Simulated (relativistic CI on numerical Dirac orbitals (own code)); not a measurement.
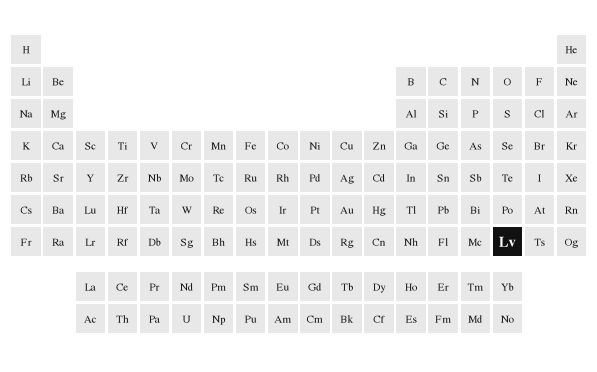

*The place of livermorium in the periodic table.*

# Relativistic CI calculation for Lv

- system: Lv.
- method: Dirac-Coulomb-Breit CI, KLI orbitals optimised for each configuration, model QED (radiative potential, 1s self-energy scaled to tabulated hydrogen-like ionisation energies), numerical settings as typed (relativistic CI on numerical Dirac orbitals, in-house)

### Input
```
atom Lv  Z=116  charge=0  electrons=116
nucleus A=293  rms_radius_fm=6.1226
hamiltonian dirac-coulomb  breit=on  qed=on  c_scale=1
orbitals kli  potential=per-configuration
slater_scale 1
correlation none
mixing on
grid step=0.3 r_max=393.8
scf mixing=0.4 start=green max_iterations=61 tolerance=2e-08 node_fill=0.05
configurations
  [Rn] 5f14 6d10 7s2 7p4
  [Rn] 5f14 6d10 7s2 7p3 7d
  [Rn] 5f14 6d10 7s2 7p3 8s
end
```

Launched within a batch (the task file carries these settings):
```bash
python <driver script> task.json out
```

The program writes its results to a structured record and prints no log; tables and figures of this report are taken from that record.

### What the run reported

- outcome: not converged
- hardware: 1 CPU thread, shared host

### Diagnosis

This input holds a deliberate fault: grid. The run did not meet its convergence test, so its last values are not results. Caveats: SCF of 1s2 2s2 2p6 3s2 3p6 3d10 4s2 4p6 4d10 4f14 5s2 5p6 5d10 5f14 6s2 6p6 6d10 7s2 7p4 did not converge.
